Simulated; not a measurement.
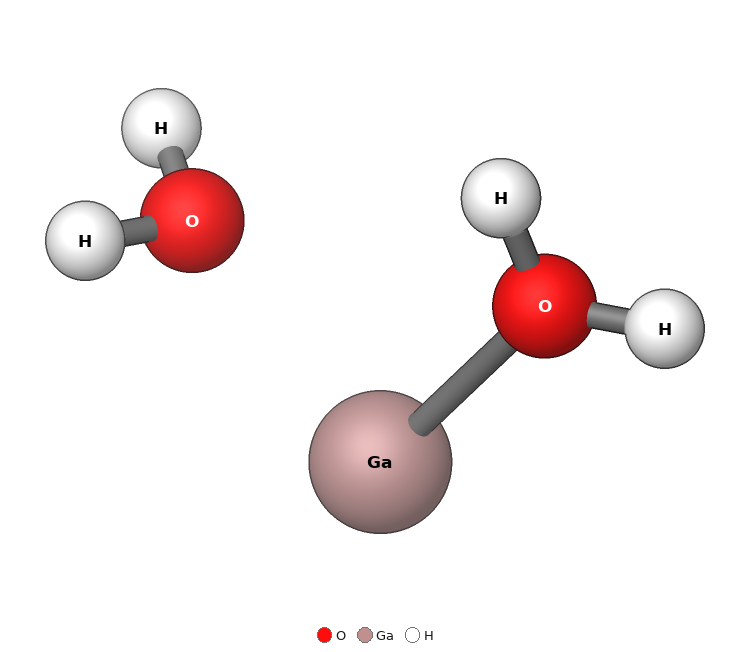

State: charge +1, singlet. The geometry was computed by an optimisation with PBE0-D4/def2-TZVP. No frequency run is at hand to confirm it as a minimum. Properties computed with RKS PBE0-D4/def2-TZVP.

Q: Estimate the dispersion correction.

A: −7.0 kJ/mol.

The PBE0-D4/def2-TZVP run behind this (7 atoms in its input) took 15 s (wall time) on 2 threads of AMD EPYC 7R43. The host was shared, and the program was a development build.
